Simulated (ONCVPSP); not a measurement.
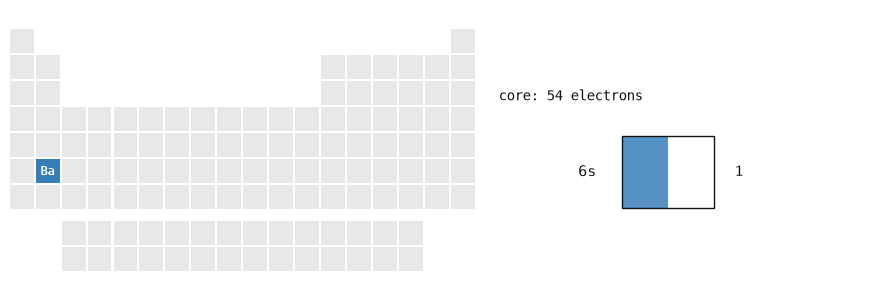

**Figure 1.** Left, the place of barium in the periodic table; right, the valence shells of the reference configuration: a box for each of the 2l + 1 orbitals, shaded by the share of the shell that is filled, with the electron count at the right.

**Pseudopotential generation for Ba**

Barium (Ba, Z = 56), core [Xe], reference valence 6s1 (an ion of charge +1), valence charge 2. Level asked for: ONCV potential, PBE, scalar-relativistic, made with ONCVPSP 4.0.1.

**Input**
```
# ATOM AND REFERENCE CONFIGURATION
# atsym  z   nc   nv     iexc    psfile
  Ba 56.00   11    1        4      upf
#
#   n    l    f
    1    0    2.00
    2    0    2.00
    2    1    6.00
    3    0    2.00
    3    1    6.00
    3    2   10.00
    4    0    2.00
    4    1    6.00
    4    2   10.00
    5    0    2.00
    5    1    6.00
    6    0    1.00
#
# PSEUDOPOTENTIAL AND OPTIMIZATION
# lmax
    2
#
#   l,   rc,      ep,       ncon, nbas, qcut
    0    3.25    0.00    4    8    1.60
    1    2.65    0.19    4    7    2.50
    2    2.95    0.34    4    8    3.00
#
# LOCAL POTENTIAL
# lloc, lpopt,  rc(5),   dvloc0
    4    5    2.60    0.00
#
# VANDERBILT-KLEINMAN-BYLANDER PROJECTORs
# l, nproj, debl
    0    2    2.30
    1    2    3.20
    2    2    2.30
#
# MODEL CORE CHARGE
# icmod, fcfact, rcfact
    0    0.00    0.00
#
# LOG DERIVATIVE ANALYSIS
# epsh1, epsh2, depsh
   -2.00    5.00    0.02
#
# OUTPUT GRID
# rlmax, drl
    6.00    0.01
#
# TEST CONFIGURATIONS
# ncnf
    4
# nvcnf
#   n    l    f
    1
    6    0    2.00
#
    1
    6    0    1.50
#
    2
    6    0    1.00
    6    1    1.00
#
    2
    6    0    0.00
    5    2    1.00
#
```

Hardware: 1 CPU thread, shared host.

Run as:
```bash
oncvpsp.x < Ba.dat > Ba.out
```

**The program's output (extracts)**
```
ONCVPSP  (Optimized Norm-Conservinng Vanderbilt PSeudopotential)
scalar-relativistic version 4.0.1

#   n    l    f        energy (Ha)
    1    0    2.00    -1.3695040E+03
    2    0    2.00    -2.1664097E+02
    2    1    6.00    -1.9427955E+02
    3    0    2.00    -4.5896296E+01
    3    1    6.00    -3.8728473E+01
    3    2   10.00    -2.8321432E+01
    4    0    2.00    -9.1737208E+00
    4    1    6.00    -6.8619769E+00
    4    2   10.00    -3.5059833E+00
    5    0    2.00    -1.4457555E+00
    5    1    6.00    -8.9524465E-01
    6    0    1.00    -2.7872394E-01

Reference configufation results
  iterations    25
  all-electron total energy (Ha)   -8.13536764D+03

Begin loop to  construct optimized pseudo wave functions
and semi-local pseudopoentials for all angular momenta

   Wellstate for l =  0  n =  9
     eigenvalue =   2.0213
     asymptotic potential =   2.5213
     half-point radius =  6.0000

Calculating optimized projector #   1

 for l=   0

    Fraction of norm inside rc  0.212192
    Optimizing pswf for qcut=   1.59 a_B^-1,  ecut=   1.27 Ha
    Residual kinetic energy error=  1.37D-03 Ha

    Energy error per electron        Cutoff
         Ha          eV             Ha
         0.01000     0.27211        0.69
         0.00100     0.02721        1.91
         0.00010     0.00272       14.52
         0.00001     0.00027       17.83

Calculating optimized projector #   2

 for l=   0

    Fraction of norm inside rc  0.134924
    Optimizing pswf for qcut=   1.59 a_B^-1,  ecut=   1.27 Ha
    Residual kinetic energy error=  3.57D-01 Ha

    Energy error per electron        Cutoff
         Ha          eV             Ha
         0.01000     0.27211        5.94
         0.00100     0.02721       15.10
         0.00010     0.00272       23.03
         0.00001     0.00027       31.42

   Wellstate for l =  1  n =  7
     eigenvalue =   0.1900
     asymptotic potential =   0.6900
     half-point radius =  8.6772

   Wellstate for l =  1  n =  9
     eigenvalue =   3.3900
     asymptotic potential =   3.8900
     half-point radius =  4.9062

Calculating optimized projector #   1

 for l=   1

    Fraction of norm inside rc  0.067684
    Optimizing pswf for qcut=   2.50 a_B^-1,  ecut=   3.14 Ha

optimize: ERROR ps0norm > uunorm, code will stop
```

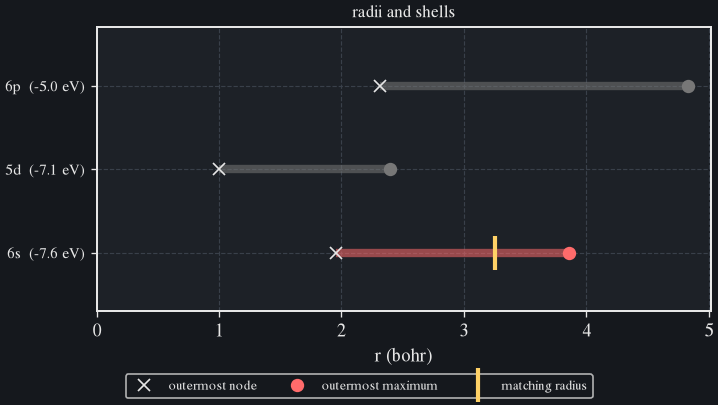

**Figure 2.** Outer shells of the all-electron reference atom: each bar runs from the outermost node (or the nucleus) to the outermost maximum of u(r); the tick is the radius chosen for the pseudo-wave. Shells without a tick have no pseudo-wave of their own. Levels, nodes and maxima are from ld1.x, scalar-relativistic.

- Radii against the shells: 6s: 3.25 bohr, between node and maximum.

**What the run reported**

| quantity | value |
| --- | --- |
| outcome | ended with an error |
| wall time | 1.6 s |

**Diagnosis**

The generator stopped with the message “optimize: ERROR ps0norm > uunorm, code will stop”. In words: the continuity conditions at rc already need more norm inside rc than the all-electron wave has, so norm conservation cannot be met. It was at work on the p channel when it stopped.
